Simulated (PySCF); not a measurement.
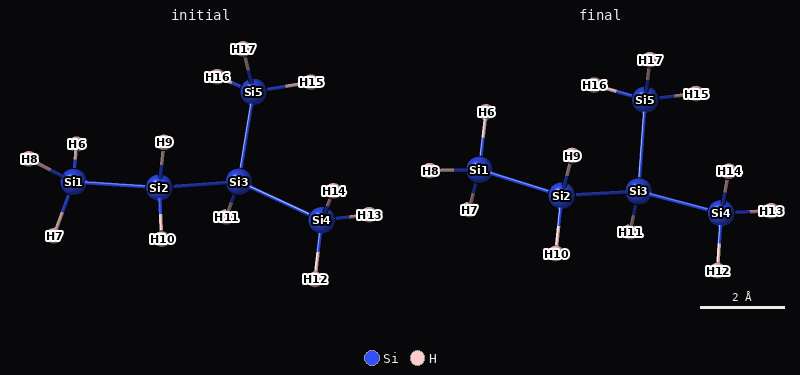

The structure of Si$_{5}$H$_{12}$ before (left) and after (right) a relaxation, at one scale.

The picture is a ball-and-stick view, seen at a tilt.

The start comes from GFN2-xTB. Its atoms were then displaced at random by about 0.01 Å.

All numbers below come from PBE0-D3(BJ)/def2-SVP geometry optimisation, gas phase in PySCF 2.14.0, density-fitted response routines. 

What changed between the two?

Answer. After 12 geometry steps the energy has fallen by 32.6 kJ/mol. H7 moves most after the best rigid fit: 1.01 Å. By element the largest moves are H 1.01 Å, Si 0.33 Å. Near-neighbour distances that change, for instance: Si1–Si2 2.286 → 2.345 Å, Si4–H13 1.439 → 1.496 Å, Si1–H8 1.450 → 1.496 Å, Si1–H7 1.458 → 1.495 Å. Among the angles between lasting bonds that change: Si1–Si2–Si3 117.5° → 110.0°, H9–Si2–H10 102.5° → 108.6°, Si2–Si3–Si4 114.5° → 109.6°. Among other motions, groups turn about Si1–Si2 by about 25°, Si3–Si5 by about 20°.

The PBE0-D3(BJ)/def2-SVP geometry optimisation behind this (17 atoms in its input) took 4.8 min (wall time) on one thread of Intel Xeon at 2.5 GHz, with a peak memory of 0.61 GiB. The host was shared, so the time is rough.
